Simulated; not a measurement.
## A CaSnO3/PbZrO3 heterostructure: alignment and tunnelling

Aim: the band alignment of CaSnO3/PbZrO3 and what a thin layer of the second crystal passes. The lead is CaSnO3 perovskite(001) and the layer set into it PbZrO3 perovskite(001), on a common net of side 4.06 Å (+0.0 % and -3.1 % against typed lattice constants near PBE's). Layer spacings come from each crystal relaxed along the normal on that net, and the joins take the mean spacing. The first steps treat the bulk crystals alone. PBEsol has lattice constants of its own, so the true strain differs.

Method: PBEsol DFT, plane waves, PAW files, in the first sound run; inputs show where later runs differ.

The structure was built from a prototype and need not be the compound's stable phase.

### Step 1. The starting structure

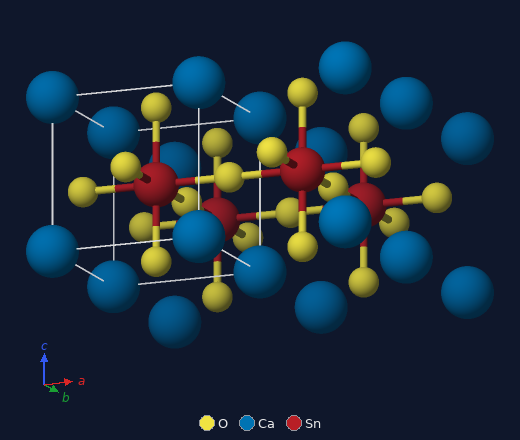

The starting structure, seen from a free direction (oxygen yellow, calcium blue, tin red). 2×2×1 cells are drawn. Some periodic images of atoms are drawn too.

### Step 2. Relaxing along the normal, strain 0, crystal CaSnO3 perovskite(001)

The crystal is held to the common net and relaxed along the normal.

File input.yaml:

```yaml
crystal:
  lattice:
    - [4.06, 0.0, 0.0]
    - [0.0, 4.06, 0.0]
    - [0.0, 0.0, 4.06]
  atoms:
    - { symbol: O, position: [0.5, 0.5, 0.0] }
    - { symbol: Ca, position: [0.0, 0.0, 0.0] }
    - { symbol: O, position: [0.5, 0.0, 0.5] }
    - { symbol: O, position: [0.0, 0.5, 0.5] }
    - { symbol: Sn, position: [0.5, 0.5, 0.5] }
kpoints:
  mp_grid: { grid: [6, 6, 6] }
scf:
  occupations: { method: fixed }
  max_iter: 120
hamiltonian:
  xc: pbesol
output: {}
relax:
  f_tol: 0.01
  max_steps: 40
  cell: { fix: [a, b, angles] }
```

Run with:

```console
$ dft run input.yaml --threads 8 --pin off --max-ram 20480MiB --backend cpu --events-out ev --progress --plain --runs-dir out
```

Numbers of over 12 decimals in the logs are rounded to 6 here.

Output:

```text
Warning: crystal.symmetry: narrowed to the stabiliser of the fixed cell quantities (relax.cell.fix) — unitary ops 48 → 16. The narrowing is safe, since a smaller group never makes results wrong: the run goes on under it, on as many k-points as the starting group would need, or more. Excluded: 32 operations that would move a fixed cell quantity at a test strain (relax.cell.fix fixes a, b, alpha, beta, gamma). The cell can leave their symmetry as it relaxes.
Engine: dft, x86_64-unknown-linux-gnu
Pseudopotentials: kind: paw
Pseudopotential: O, paw, valence charge 6, recommended cutoff 420 eV (normal), O.paw
Pseudopotential: Ca, paw, valence charge 10, recommended cutoff 420 eV (normal), Ca.paw
Pseudopotential: Sn, paw, valence charge 14, recommended cutoff 420 eV (normal), Sn.paw
Functional definition: PBEsol
  exchange = pbesol_x
  correlation = pbesol_c
Crystal: 5 atoms, lattice volume = 66.923 Å³
Basis set: ecut = 420 eV, 1357 PW (Γ), exchange–correlation on 60×60×60 points (8 copies of the dense FFT grid, shifted against one another)
Bands: 26, of which v1, the nominal top of the filled ones, is band 21 counted from 1 (20 counted from 0)
Symmetry: 16 space group operations
k-points: 40 of 216
Non-local potential: O, projectors of the file, l = 0: 2, l = 1: 2, l = 2: 1
Non-local potential: Ca, projectors of the file, l = 0: 3, l = 1: 2, l = 2: 2
Non-local potential: Sn, projectors of the file, l = 0: 2, l = 1: 2, l = 2: 2, l = 3: 2
PAW form: soft (Blöchl's): semilocal exchange-correlation on the pseudo side does not see the compensation charge
PAW frozen core: O, regenerated for the run's functional, and the local potential with it (the file was generated under x = pbe(κ = 0.804, μ = 0.219515), c = pbe(β = 0.066725))
PAW frozen core: Ca, regenerated for the run's functional, and the local potential with it (the file was generated under x = pbe(κ = 0.804, μ = 0.219515), c = pbe(β = 0.066725))
PAW frozen core: Sn, regenerated for the run's functional, and the local potential with it (the file was generated under x = pbe(κ = 0.804, μ = 0.219515), c = pbe(β = 0.066725))
PAW one-centre angular grid: O, 110 points (default); XC on 64 Gauss nodes
PAW one-centre angular grid: Ca, 110 points (default); XC on 64 Gauss nodes
PAW one-centre angular grid: Sn, 590 points (default); XC on 64 Gauss nodes
Initial density: superposition of atomic densities (neutral atoms: chi_scale 0, normalization atom), corrected by the library's trained network
Initial wavefunctions: pseudopotential atomic-orbital guess
Functional: x = pbesol(κ = 0.804, μ = 0.123457), c = pbesol(β = 0.046)
SCF iter   1: F=—  HF=-9429.120453 eV  |F-HF|=—  |Δ(HF+E_count)|=         —  Δρ=1.60e-2  dr2=1.44e-1  ethr=1.77e-3  ⟨swp⟩=5.3  Hψ=4261  notcnv=0  defer=69
preconditioner: auto → Resta (q_TF=auto, 2.524 Å⁻¹)  ε∞=3.8  [insulator: Δε(μ)=1.169 eV  Ē_g=17.236 eV  n_scr=18 (ndim 8)  ℏωp=28.7 eV  f_vac=0.004  ε∞_Penn≈3.8]
SCF iter   2: F=—  HF=-9429.082505 eV  |F-HF|=—  |Δ(HF+E_count)|=   3.79e-2  Δρ=3.28e-3  dr2=3.12e-3  ethr=3.44e-4  ⟨swp⟩=2.0  Hψ=1799  notcnv=0  defer=103
SCF iter   3: F=—  HF=-9429.081750 eV  |F-HF|=—  |Δ(HF+E_count)|=   7.56e-4  Δρ=1.21e-3  dr2=6.27e-4  ethr=7.43e-6  ⟨swp⟩=3.1  Hψ=1765  notcnv=0  defer=74
automatic band count: iteration 3 solves 25 bands in place of 26: the levels show a gap, and the empty bands left out lie too high to hold charge; the band table lists the bands solved (type scf.n_extra_bands for more)
SCF iter   4: F=—  HF=-9429.081724 eV  |F-HF|=—  |Δ(HF+E_count)|=   2.58e-5  Δρ=2.75e-4  dr2=4.49e-5  ethr=1.49e-6  ⟨swp⟩=2.6  Hψ=1812  notcnv=0  defer=71
SCF iter   5: F=—  HF=-9429.081703 eV  |F-HF|=—  |Δ(HF+E_count)|=   2.09e-5  Δρ=3.42e-5  dr2=1.00e-6  ethr=1.07e-7  ⟨swp⟩=2.6  Hψ=1784  notcnv=0  defer=6
SCF iter   6: F=-9429.081703 eV  HF=-9429.081703 eV  |F-HF|=3.54e-9  |Δ(HF+E_count)|=   5.90e-7  Δρ=6.25e-6  dr2=3.70e-8  ethr=2.38e-10  ⟨swp⟩=5.0  Hψ=3768  notcnv=0
SCF 1 converged in 6 iterations: F = -9429.081703 eV  dr2 = 3.70e-8
  greatest PAW one-centre occupation: 0.997 electrons in one spin orbital (limit 2), on the Sn atom at site 4 (counted from 0), in its partial waves of l = 2
relax step   1: F+E_penalty+E_count = -9429.08170338 eV  Δ(F+E_penalty+E_count) = +0.000e0 eV  max|allowed force component| = 1.388e-29 eV/Å  Δτ_max = 0.0000 Å  P = -4.578 GPa  Ω = 66.923 Å³  fix = [a, b, alpha, beta, gamma]  reactions: a -4.578, b -4.578 GPa  (6 SCF iters, dr2 threshold 1.00e-7 eV, accepted)
Crystal: 5 atoms, lattice volume = 66.181 Å³
Basis set: ecut = 420 eV, 1325 PW (Γ), exchange–correlation on 60×60×60 points (8 copies of the dense FFT grid, shifted against one another)
Initial density: handed on by an earlier stage of this run
Initial wavefunctions: those handed on with the density
iter 1 solved again at ethr=4.28e-6 eV; its pass at ethr=3.10e-3 eV (dr2=1.80e-3 eV) is discarded
SCF iter   1: F=—  HF=-9429.098669 eV  |F-HF|=—  |Δ(HF+E_count)|=         —  Δρ=2.04e-3  dr2=1.79e-3  ethr=4.28e-6  ⟨swp⟩=2.7  Hψ=5391  notcnv=0  defer=53
automatic band count: iteration 1 solves 25 bands in place of 26: the levels show a gap, and the empty bands left out lie too high to hold charge; the band table lists the bands solved (type scf.n_extra_bands for more)
preconditioner: auto → Resta (q_TF=auto, 2.529 Å⁻¹)  ε∞=3.8  [insulator: Δε(μ)=1.467 eV  Ē_g=17.226 eV  n_scr=18 (ndim 8)  ℏωp=28.9 eV  f_vac=0.000  ε∞_Penn≈3.8]
SCF iter   2: F=—  HF=-9429.098296 eV  |F-HF|=—  |Δ(HF+E_count)|=   3.73e-4  Δρ=7.15e-4  dr2=3.28e-4  ethr=4.27e-6  ⟨swp⟩=2.2  Hψ=1537  notcnv=0  defer=74
SCF iter   3: F=—  HF=-9429.098224 eV  |F-HF|=—  |Δ(HF+E_count)|=   7.16e-5  Δρ=4.14e-4  dr2=9.30e-5  ethr=7.82e-7  ⟨swp⟩=2.0  Hψ=1290  notcnv=0  defer=33
SCF iter   4: F=—  HF=-9429.098214 eV  |F-HF|=—  |Δ(HF+E_count)|=   1.02e-5  Δρ=1.32e-4  dr2=1.20e-5  ethr=2.21e-7  ⟨swp⟩=2.5  Hψ=1713  notcnv=0  defer=80
SCF iter   5: F=—  HF=-9429.098213 eV  |F-HF|=—  |Δ(HF+E_count)|=   1.30e-6  Δρ=5.08e-5  dr2=1.10e-6  ethr=2.86e-8  ⟨swp⟩=2.0  Hψ=1441  notcnv=0  defer=80
SCF iter   6: F=-9429.098213 eV  HF=-9429.098213 eV  |F-HF|=1.61e-8  |Δ(HF+E_count)|=   1.24e-7  Δρ=1.23e-5  dr2=8.71e-8  ethr=1.19e-9  ⟨swp⟩=4.9  Hψ=3834  notcnv=0
SCF 2 converged in 6 iterations: F = -9429.098213 eV  dr2 = 8.71e-8
relax step   2: F+E_penalty+E_count = -9429.09821280 eV  Δ(F+E_penalty+E_count) = -1.651e-2 eV  max|allowed force component| = 1.649e-29 eV/Å  Δτ_max = 0.0000 Å  P = -2.872 GPa  Ω = 66.181 Å³  energy of the carried Pulay correction = +3.138e-3 eV  fix = [a, b, alpha, beta, gamma]  reactions: a -3.742, b -3.742 GPa  (6 SCF iters, dr2 threshold 5.00e-7 eV, accepted)
Crystal: 5 atoms, lattice volume = 65.937 Å³
Basis set: ecut = 420 eV, 1301 PW (Γ), exchange–correlation on 60×60×60 points (8 copies of the dense FFT grid, shifted against one another)
iter 1 solved again at ethr=5.54e-7 eV; its pass at ethr=3.10e-3 eV (dr2=2.33e-4 eV) is discarded
SCF iter   1: F=—  HF=-9429.100121 eV  |F-HF|=—  |Δ(HF+E_count)|=         —  Δρ=6.93e-4  dr2=2.10e-4  ethr=5.54e-7  ⟨swp⟩=3.0  Hψ=4876  notcnv=0  defer=56
automatic band count: iteration 1 solves 25 bands in place of 26: the levels show a gap, and the empty bands left out lie too high to hold charge; the band table lists the bands solved (type scf.n_extra_bands for more)
preconditioner: auto → Resta (q_TF=auto, 2.531 Å⁻¹)  ε∞=3.8  [insulator: Δε(μ)=1.509 eV  Ē_g=17.243 eV  n_scr=18 (ndim 8)  ℏωp=28.9 eV  f_vac=0.000  ε∞_Penn≈3.8]
SCF iter   2: F=—  HF=-9429.100063 eV  |F-HF|=—  |Δ(HF+E_count)|=   5.78e-5  Δρ=2.38e-4  dr2=3.75e-5  ethr=5.00e-7  ⟨swp⟩=2.0  Hψ=1435  notcnv=0  defer=56
SCF iter   3: F=—  HF=-9429.100057 eV  |F-HF|=—  |Δ(HF+E_count)|=   5.88e-6  Δρ=1.40e-4  dr2=1.09e-5  ethr=8.93e-8  ⟨swp⟩=2.0  Hψ=1264  notcnv=0  defer=57
SCF iter   4: F=—  HF=-9429.100056 eV  |F-HF|=—  |Δ(HF+E_count)|=   1.10e-6  Δρ=5.07e-5  dr2=1.80e-6  ethr=2.61e-8  ⟨swp⟩=2.4  Hψ=1567  notcnv=0  defer=59
SCF iter   5: F=-9429.100056 eV  HF=-9429.100056 eV  |F-HF|=4.54e-9  |Δ(HF+E_count)|=   2.48e-7  Δρ=1.65e-5  dr2=1.22e-7  ethr=1.19e-9  ⟨swp⟩=5.1  Hψ=3947  notcnv=0
SCF 3 converged in 5 iterations: F = -9429.100056 eV  dr2 = 1.22e-7
relax step   3: F+E_penalty+E_count = -9429.10005585 eV  Δ(F+E_penalty+E_count) = -1.843e-3 eV  max|allowed force component| = 9.245e-29 eV/Å  Δτ_max = 0.0000 Å  P = -2.275 GPa  Ω = 65.937 Å³  energy of the carried Pulay correction = +4.178e-3 eV  fix = [a, b, alpha, beta, gamma]  reactions: a -3.456, b -3.456 GPa  (5 SCF iters, dr2 threshold 5.00e-7 eV, accepted)
[...]
relax step   4: F+E_penalty+E_count = -9429.09998878 eV  Δ(F+E_penalty+E_count) = +6.707e-5 eV  max|allowed force component| = 1.414e-28 eV/Å  Δτ_max = 0.0000 Å  P = -2.317 GPa  Ω = 65.954 Å³  energy of the carried Pulay correction = +4.106e-3 eV  fix = [a, b, alpha, beta, gamma]  reactions: a -3.477, b -3.477 GPa  (4 SCF iters, dr2 threshold 1.86e-8 eV, accepted)
[...]
relax step   5: F+E_penalty+E_count = -9429.09653221 eV  Δ(F+E_penalty+E_count) = +3.457e-3 eV  max|allowed force component| = 7.163e-29 eV/Å  Δτ_max = 0.0000 Å  P = -2.402 GPa  Ω = 65.954 Å³  fix = [a, b, alpha, beta, gamma]  reactions: a -3.521, b -3.521 GPa  stress off target by 1.64e-1 GPa on what of the cell is left free  SCF on the basis re-selected at this cell (its energy is not comparable with the rows above)  (6 SCF iters)
[...]
relax step   6: F+E_penalty+E_count = -9429.09668431 eV  Δ(F+E_penalty+E_count) = -1.521e-4 eV  max|allowed force component| = 5.869e-29 eV/Å  Δτ_max = 0.0000 Å  P = -2.323 GPa  Ω = 65.922 Å³  energy of the carried Pulay correction = +1.355e-4 eV  fix = [a, b, alpha, beta, gamma]  reactions: a -3.484, b -3.484 GPa  (5 SCF iters, dr2 threshold 6.74e-8 eV, accepted)
iter 1 solved again at ethr=5.54e-8 eV; its pass at ethr=3.10e-3 eV (dr2=2.33e-5 eV) is discarded
SCF iter   1: F=—  HF=-9429.096620 eV  |F-HF|=—  |Δ(HF+E_count)|=         —  Δρ=1.10e-5  dr2=2.36e-8  ethr=5.54e-8  ⟨swp⟩=3.8  Hψ=7413  notcnv=0  defer=109
preconditioner: auto → Resta (q_TF=auto, 2.531 Å⁻¹)  ε∞=3.8  [insulator: Δε(μ)=1.508 eV  Ē_g=17.426 eV  n_scr=18 (ndim 8)  ℏωp=28.9 eV  f_vac=0.000  ε∞_Penn≈3.8]
SCF iter   2: F=—  HF=-9429.096519 eV  |F-HF|=—  |Δ(HF+E_count)|=   1.01e-4  Δρ=5.50e-6  dr2=9.78e-9  ethr=5.61e-11  ⟨swp⟩=3.2  Hψ=2520  notcnv=0  defer=85
SCF iter   3: F=—  HF=-9429.096519 eV  |F-HF|=—  |Δ(HF+E_count)|=  4.07e-10  Δρ=3.29e-6  dr2=2.18e-9  ethr=2.33e-11  ⟨swp⟩=2.0  Hψ=1214  notcnv=0  defer=85
SCF iter   4: F=—  HF=-9429.096519 eV  |F-HF|=—  |Δ(HF+E_count)|=   1.72e-9  Δρ=9.89e-7  dr2=5.43e-10  ethr=5.19e-12  ⟨swp⟩=2.4  Hψ=1719  notcnv=0  defer=85
SCF iter   5: F=—  HF=-9429.096519 eV  |F-HF|=—  |Δ(HF+E_count)|=  3.27e-11  Δρ=4.27e-7  dr2=5.24e-11  ethr=1.29e-12  ⟨swp⟩=2.0  Hψ=1341  notcnv=0  defer=85
SCF iter   6: F=-9429.096519 eV  HF=-9429.096519 eV  |F-HF|=7.28e-12  |Δ(HF+E_count)|=  1.46e-11  Δρ=2.21e-7  dr2=1.46e-11  ethr=1.00e-12  ⟨swp⟩=4.6  Hψ=3292  notcnv=0
SCF 7 converged in 6 iterations: F = -9429.096519 eV  dr2 = 1.46e-11
relax step   7: F+E_penalty+E_count = -9429.09651873 eV  Δ(F+E_penalty+E_count) = +1.656e-4 eV  max|allowed force component| = 6.690e-29 eV/Å  Δτ_max = 0.0000 Å  P = -2.324 GPa  Ω = 65.922 Å³  fix = [a, b, alpha, beta, gamma]  reactions: a -3.484, b -3.484 GPa  stress off target by 4.25e-3 GPa on what of the cell is left free  SCF on the basis re-selected at this cell (its energy is not comparable with the rows above)  (6 SCF iters)
basis re-selected at this cell: Δ(F+E_penalty+E_count) = +1.656e-4 eV, ΔP = -0.002 GPa vs the last step (what re-selecting the basis moved, of the pressure what is left beyond the Pulay correction that the steps carried, after the strain that the cell walked since its last selection, with what the two solves' SCF thresholds leave and, on support functions, any second-order correction that the steps lacked; it is no m [...]
SCF converged after 6 iterations
Free energy (F): -9429.096519 eV
Harris-Foulkes:  -9429.096519 eV  (|F-HF|=7.28e-12)
Internal energy: -9429.096519 eV  (E = F + TS)
E sigma→0 (E₀):  -9429.096519 eV
Fermi energy:    8.631780 eV
--- Per-component energies (eV) ---
  E_band       = -181.816724
  E_kinetic    = 991.929668
  E_local      = -2483.087566  (includes V_loc(G=0)·N_el)
  E_nonlocal   = 182.097057
  E_hartree    = 1109.478673
  E_xc         = -731.382227
  E_vxc        = -545.837058  (∫ρ·V_xc dr)
  E_paw        = -5371.447799  (= ΣΔE_a)
  E_vpaw       = -545.883467  (= ΣTr[D̂ρ^β])
  E_aug_tail   = 0.007287  (compensation charges beyond the density's cutoff)
  E_ewald      = -3127.201110
  E_core_change = 0.509498  (= ΣΔE_core)
  E_smearing   = -0.000000  (= −TS)
  E_closure    = -0.000000  (closes the sum)
  Σ components = -9429.096519   (vs F -9429.096519, Δ=0.00e0)
--- Forces (eV/Å), atoms counted from 1 ---
  atom   1  O     -0.00000000    -0.00000000    -0.00000000
  atom   2  Ca    -0.00000000     0.00000000     0.00000000
  atom   3  O     -0.00000000    -0.00000000    -0.00000000
  atom   4  O      0.00000000    -0.00000000     0.00000000
  atom   5  Sn     0.00000000    -0.00000000    -0.00000000
  max |Σ_I F_I| component: 2.79e-28 eV/Å
--- Stress (GPa, compression-positive) ---
       -3.484277       0.000000       0.000000
        0.000000      -3.484277       0.000000
        0.000000       0.000000      -0.004247
  P = ⅓ Tr σ = -2.3243 GPa (-23.243 kbar)
--- Relaxed structure (5 steps of the walk, 5 accepted, 2 SCFs on fresh bases) ---
  F+E_penalty+E_count = -9429.09651873 eV   max|allowed force component| = 6.690e-29 eV/Å   (the final SCF, on the basis selected at the relaxed cell)
  cell:  # Å, volume = 65.9218 Å³
    - [4.06, 0.0, 0.0]
    - [0.0, 4.06, 0.0]
    - [0.0, 0.0, 3.999233]
  atoms:
    - { symbol: O, position: [0.500000, 0.500000, 0.0] }
    - { symbol: Ca, position: [0, 0, 0.0] }
    - { symbol: O, position: [0.500000, 0, 0.5] }
    - { symbol: O, position: [0, 0.500000, 0.5] }
    - { symbol: Sn, position: [0.500000, 0.500000, 0.5] }
```

Elapsed: 2.7 s, on 8 threads of INTEL XEON PLATINUM 8581C at 2.10GHz (Emerald Rapids), shared host; peak memory 0.52 GiB.

Relaxation path:

```tsv
step	energy less that of the first step (eV)	largest force component (eV/Å)	pressure (GPa)	volume (Å³)
1	0.0000	0.0000	-4.58	66.92
2	-0.0165	0.0000	-2.87	66.18
3	-0.0184	0.0000	-2.28	65.94
4	-0.0183	0.0000	-2.32	65.95
5*	-0.0148	0.0000	-2.40	65.95
6	-0.0150	0.0000	-2.32	65.92
7*	-0.0148	0.0000	-2.32	65.92
```

Relaxation steps marked * repeat the geometry before them on a plane-wave basis chosen anew for their cell, so energy and pressure can jump there.

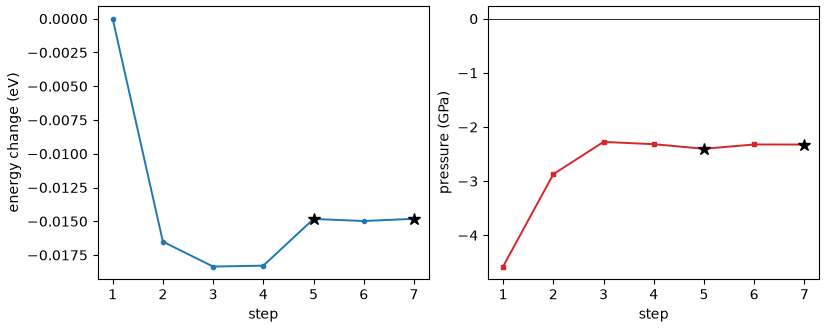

Energy and pressure along the relaxation. Stars mark steps on a basis chosen anew.

```tsv
cell as run	before	after	change
a (Å)	4.060	4.060	+0.0 %
b (Å)	4.060	4.060	+0.0 %
c (Å)	4.060	3.999	-1.5 %
volume (Å³/atom)	13.38	13.18	-1.5 %
```

Final coordinates:

```xyz
5
Lattice="4.0600 0.0000 0.0000 0.0000 4.0600 0.0000 0.0000 0.0000 3.9992" Properties=species:S:1:pos:R:3 pbc="T T T"
O     2.0300    2.0300    0.0000
Ca    0.0000    0.0000    0.0000
O     2.0300    0.0000    1.9996
O     0.0000    2.0300    1.9996
Sn    2.0300    2.0300    1.9996
```

This step gave:

- free energy: -9429.0965 eV
- Fermi energy: 8.632 eV
- pressure: -2.324 GPa

The cell shrank by 1.5 % in volume.

### Step 3. The bulk crystal and its band edges, strain 0, crystal CaSnO3 perovskite(001)

The band edges of this cell are searched, off the mesh as well.

input.yaml: that of step 2 with these lines changed.

```diff
@@ -4,3 +4,3 @@
     - [0.0, 4.06, 0.0]
-    - [0.0, 0.0, 4.06]
+    - [0.0, 0.0, 3.9992334142]
   atoms:
@@ -13,2 +13,3 @@
   mp_grid: { grid: [6, 6, 6] }
+  band_path: { path: [VBM, CBM], npoints: 24 }
 scf:
@@ -18,6 +19,7 @@
   xc: pbesol
-output: {}
-relax:
-  f_tol: 0.01
-  max_steps: 40
-  cell: { fix: [a, b, angles] }
+output:
+  eigenvalues: true
+checkpoint:
+  write: CaSnO3.run
+  compress: false
+  write_wavefunctions: false
```

Output:

```text
[...]
Crystal: 5 atoms, lattice volume = 65.922 Å³
Basis set: ecut = 420 eV, 1301 PW (Γ)
Bands: 26, of which v1, the nominal top of the filled ones, is band 21 counted from 1 (20 counted from 0)
Symmetry: 16 space group operations
[...]
k-points: 40 of 216
[...]
SCF iter   1: F=—  HF=-9429.134896 eV  |F-HF|=—  |Δ(HF+E_count)|=         —  Δρ=1.60e-2  dr2=1.42e-1  ethr=1.77e-3  ⟨swp⟩=5.2  Hψ=4280  notcnv=0  defer=68
[...]
SCF iter   7: F=-9429.096637 eV  HF=-9429.096637 eV  |F-HF|=2.78e-9  |Δ(HF+E_count)|=   4.12e-7  Δρ=4.59e-6  dr2=1.71e-8  ethr=2.38e-10  ⟨swp⟩=10.3  Hψ=4574  notcnv=0
SCF 1 converged in 7 iterations: F = -9429.096637 eV  dr2 = 1.71e-8
[...]
NSCF: frozen V_eff on 40 k-points
[...]
SCF converged after 7 iterations
Free energy (F): -9429.096637 eV
[...]
Internal energy: -9429.096637 eV  (E = F + TS)
E sigma→0 (E₀):  -9429.096637 eV
Fermi energy:    8.631843 eV
[...]
--- Band table (eV; the first three rows and the last of 40) ---
  k-point 0: bands = [... 17 lower, 7.5757, 7.6164, 7.6223, 7.6223, 10.1404, 13.0755, 13.1632, 13.4948, ... 1 higher]
  k-point 1: bands = [... 17 lower, 7.4224, 7.4224, 7.5724, 7.5724, 11.1362, 13.3490, 13.4928, 14.0093, ... 1 higher]
  k-point 2: bands = [... 17 lower, 7.2386, 7.2386, 7.4701, 7.4701, 13.0068, 13.9455, 14.1165, 14.3728, ... 1 higher]
  k-point 39: bands = [... 17 lower, 7.9927, 8.6109, 8.6318, 8.6318, 13.5014, 13.5014, 13.5048, 15.1765, ... 1 higher]
```

The job ended after 1.4 s (8 threads; peak memory 0.47 GiB; 7.4 s of CPU time).

Reading the cycles: dr2 is the Hartree energy of the density residual (eV), the measure of convergence; HF is the Harris–Foulkes estimate of the energy, which meets the free energy F at convergence.

Numbers from this step:

- free energy: -9429.0966 eV
- gap on the k-mesh: 1.509 eV
- gap on path: 1.509 eV, by band count; negative where bands overlap
- edge places on path: 0, 1.347 1/A along the path

The electronic bands at the labelled points (eV, zero at the Fermi level (highest filled level under fixed occupations); v1 is the highest filled band, c1 the lowest empty one):

```tsv
point	v4	v3	v2	v1	c1	c2	c3	c4
VBM	-0.64	-0.02	0.00	0.00	4.87	4.87	4.87	6.54
CBM	-1.06	-1.02	-1.01	-1.01	1.51	4.44	4.53	4.86
```

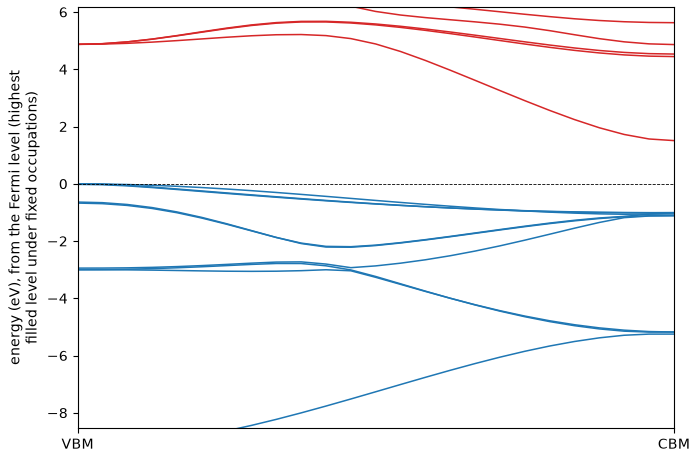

Electronic bands along the path; lines of filled and empty bands in two colours.

The searched edges give 1.51 eV, as on the mesh.

[end of part 1 of 6]

[Logs are printed without paths, hosts, clocks, repeated set-up lines and the standing remarks that a program may print on its own settings, such as how far it seeks lower states.]

[Hosts, paths, dates, database ids (printed as entryN), source tags and the programs' standing remarks are cut or masked in the printed files.]
